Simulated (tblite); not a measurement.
## CH19BN2O5Si6: frequency calculation

- system: CH19BN2O5Si6, SMILES N[Si](O[SiH3])(OB(O)O)[Si](C[SiH3])(N[SiH3])O[SiH3]
- method: GFN2-xTB harmonic vibrations, gas phase (tblite 0.8.0)

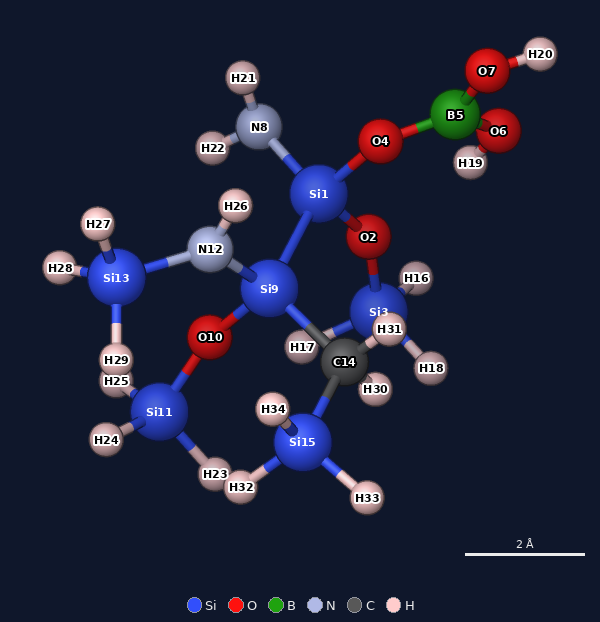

The input geometry (ball-and-stick view, seen at a tilt; atoms are numbered from 1 in the order of the input).

Results in brief

```tsv
quantity	value
outcome	converged
hardware	1 CPU thread, shared host
wall time	6.5 s
peak memory	0.19 GiB
```

Input file
```
{"job": {"kind": "ir", "xc": "GFN2-xTB", "basis": "xTB"}, "charge": 0, "multiplicity": 1}
Si     1.220600    -0.467911    -1.204380
O      2.399160    -0.856466    -0.123675
Si     2.790726    -1.457565     1.326250
O      1.730698     0.815912    -2.052289
B      2.904391     1.453333    -2.244620
O      4.057162     1.059887    -1.636567
O      2.919450     2.535235    -3.061673
N      1.227437    -1.800840    -2.310019
Si    -0.633740     0.154890    -0.065053
O     -1.036120    -1.202830     0.751460
Si    -1.685975    -2.088908     1.932214
N     -1.978002     0.475645    -1.120004
Si    -3.611803    -0.082782    -1.029584
C     -0.406070     1.562703     1.210537
Si    -1.950441     2.059064     2.189995
H      4.124937    -2.022685     1.118786
H      1.814507    -2.466943     1.736094
H      2.820607    -0.335898     2.270685
H      3.930044     0.292269    -1.075961
H      3.789866     2.925138    -3.142992
H      0.928646    -1.618892    -3.255563
H      0.842391    -2.676877    -1.994228
H     -1.001734    -1.763995     3.185899
H     -3.118911    -1.807929     2.023375
H     -1.429304    -3.471250     1.522753
H     -1.773709     1.119437    -1.865312
H     -4.282682     0.536797    -2.177646
H     -3.657829    -1.544160    -1.143582
H     -4.242579     0.335337     0.227115
H      0.371467     1.256362     1.912475
H     -0.015620     2.441171     0.695253
H     -2.544536     0.906187     2.873320
H     -1.561422     3.045092     3.212777
H     -2.941611     2.691473     1.314158
```

The first line tells a small driver script what to run in tblite; the rest is the geometry in Å.

Run as:
```bash
OMP_NUM_THREADS=1 python <driver script> task.json out
```

Output
```
mode    cm-1     km/mol
  1      -4.6      0.16
  2      20.8      0.04
  3      26.5      0.27
  4      34.2      0.26
  5      43.9      0.51
  6      46.7      0.71
  7      51.4      0.59
  8      58.5      0.64
  9      61.7      1.16
 10      67.8      0.03
 11      76.8      1.45
 12      80.9      1.20
 13      90.5      2.37
 14     103.6      0.48
 15     106.7      7.29
 16     122.5      3.03
 17     132.8      1.45
 18     141.5      5.52
 19     146.3      3.17
 20     151.1      5.01
 21     162.8      0.32
 22     177.9      2.32
 23     200.4      5.14
 24     225.4     15.35
 25     254.2     10.49
 26     261.9      0.86
 27     266.6     63.70
 28     305.9     99.06
 29     362.6     77.58
 30     441.1     44.64
 31     470.3     20.76
 32     485.7     15.08
 33     516.8     31.48
 34     527.2     26.78
 35     537.1     77.47
 36     555.4    179.55
 37     569.1     27.79
 38     575.0     18.70
 39     579.3     50.02
 40     596.9     66.80
 41     604.1     32.23
 42     619.0     22.56
 43     623.8     43.15
 44     642.6    345.38
 45     656.4    172.00
 46     669.5     72.17
 47     684.2     72.07
 48     699.5      3.81
 49     727.6    138.52
 50     760.6     49.91
 51     763.2    119.31
 52     773.4    247.66
 53     779.3    183.88
 54     780.8    299.57
 55     786.5     31.72
 56     791.4    605.34
 57     795.7    168.47
 58     800.0      4.44
 59     802.6    401.88
 60     810.9     32.39
 61     811.3     50.96
 62     819.9    375.46
 63     836.5    793.47
 64     878.7    156.64
 65     944.2    119.77
 66     970.9    357.19
 67     982.3    110.09
 68    1004.1      4.57
 69    1031.7    258.28
 70    1043.7    277.15
 71    1073.8    888.63
 72    1126.7    140.48
 73    1187.8    361.40
 74    1266.3    527.19
 75    1316.1    929.62
 76    1447.0      0.50
 77    1501.8     67.25
 78    2187.2    500.79
 79    2206.6    157.84
 80    2216.2    502.47
 81    2217.8    195.13
 82    2226.9    128.61
 83    2230.2    523.14
 84    2233.7    434.55
 85    2243.5    271.87
 86    2245.5    312.06
 87    2248.0    246.33
 88    2257.7    142.59
 89    2260.0    148.68
 90    2960.8     38.84
 91    2974.4     15.05
 92    3465.8     13.17
 93    3493.2      0.28
 94    3502.9      0.17
 95    3594.7     78.71
 96    3637.2     26.23
```

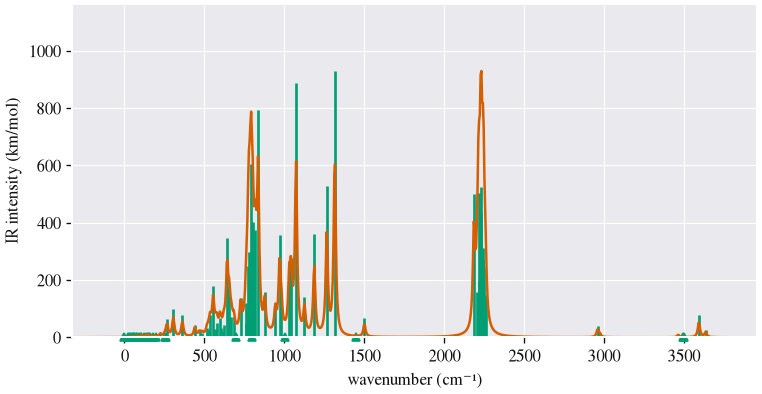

Harmonic infrared spectrum, unscaled: sticks (degenerate modes added up, dark ones marked on the axis) with a Lorentzian envelope of 16 cm⁻¹ full width, scaled to the tallest stick. 96 modes from 5i to 3637 cm⁻¹, none imaginary beyond the noise of the force constants (under 8i cm⁻¹). The strongest line is at 1316 cm⁻¹ (930 km/mol).

Hardware: one thread of Arm Neoverse V1. The machine was shared with other jobs.
